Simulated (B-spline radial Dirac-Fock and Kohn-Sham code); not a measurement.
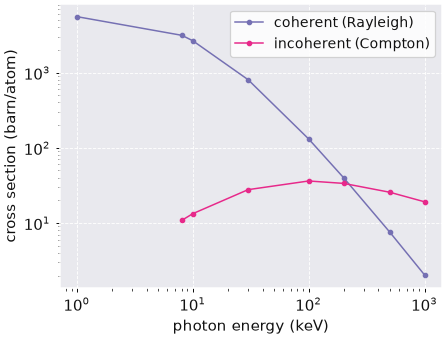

Fig. 1. Coherent and incoherent photon scattering cross sections against photon energy, computed at the marked points and joined by straight lines. The figure is for nobelium in charge state +10 (No¹⁰⁺) in the configuration [Rn] 5f6. Method: Thomson × f² and Klein–Nishina × S on Dirac–Fock densities, without anomalous dispersion (computed with a radial B-spline solver).

Coherent scattering falls from 5540 b at 1.00 keV to 2.04 b at 1.00 MeV. Incoherent scattering is largest at 100 keV among the points computed (36.2 b), and it overtakes the coherent part between 200 keV and 500 keV.
